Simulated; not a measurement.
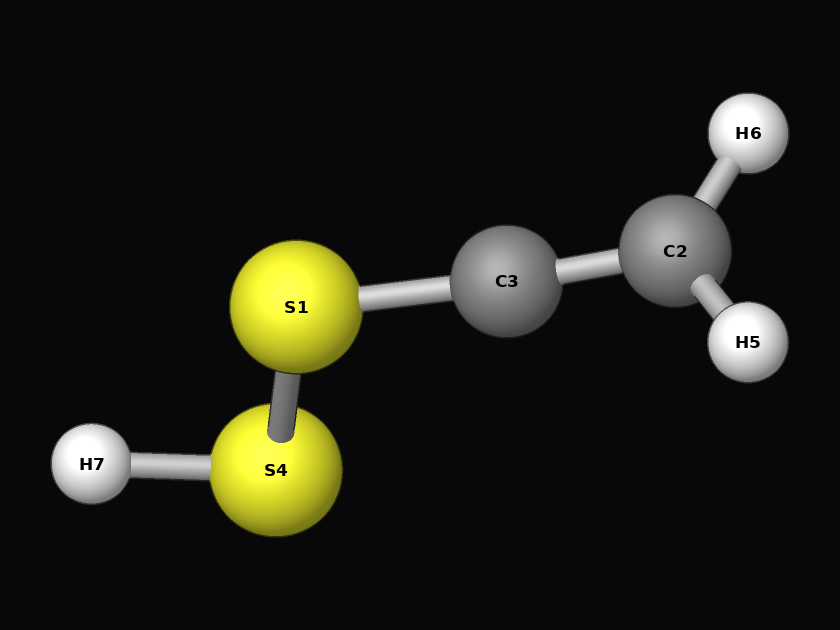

The questions are on Mulliken charges. State: charge +1, singlet. Computed geometry: PBE0-D4/def2-TZVP optimisation. No frequency run is at hand to confirm it as a minimum. Properties computed with RKS PBE0-D4/def2-TZVP.

Give the Mulliken charges atom by atom.

```tsv
atom	value (e)
S1	0.29
C2	−0.09
C3	0.07
S4	0.01
H5	0.24
H6	0.24
H7	0.23
```

Mulliken values depend strongly on the basis set and can even reverse the polarity of a bond.

Timing: the PBE0-D4/def2-TZVP run behind this (7 atoms in its input) took 25 s (wall time) on 2 threads of Arm Neoverse V2. The host was shared with other jobs. The program was a development build.
